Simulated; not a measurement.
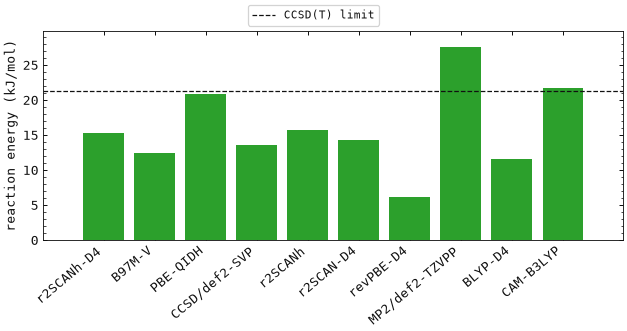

Electronic reaction energy of ZnNH₃O ([NH2][Zn][OH]) + CH₅B (BC) → CH₅BOZn (C[BH][Zn][OH]) + NH₃ (N) (SMILES in brackets) at several levels (functionals in def2-TZVPP unless a basis is named), isolated molecules at PBE0-D4 triple-zeta geometries, minima by their frequencies, no zero-point or thermal terms. The line is frozen-core CCSD(T) at the basis limit (MP2 extrapolated from triple and quadruple zeta, plus CCSD(T) less MP2 in a smaller set). Choice of cores on heavy atoms: Zn/Cu 3s3p. PBE-QIDH holds a correlation term that converges slowly with the basis, so part of the distance to the limit is basis error. No dispersion term is added to PBE-QIDH, r2SCANh and CAM-B3LYP. The distance of CCSD/def2-SVP and MP2/def2-TZVPP to the limit includes basis error.

Q: What range do the values span, the line included?

A: From 6.2 kJ/mol (revPBE-D4) to 27.6 kJ/mol (MP2/def2-TZVPP).

Q: Which level comes closest to the line (CCSD(T) limit), and which misses most?

A: Closest CAM-B3LYP (21.7 kJ/mol), against 21.3 kJ/mol; farthest revPBE-D4 (6.2 kJ/mol).

Note: no scalar relativity up to krypton; one conformer of each flexible molecule.
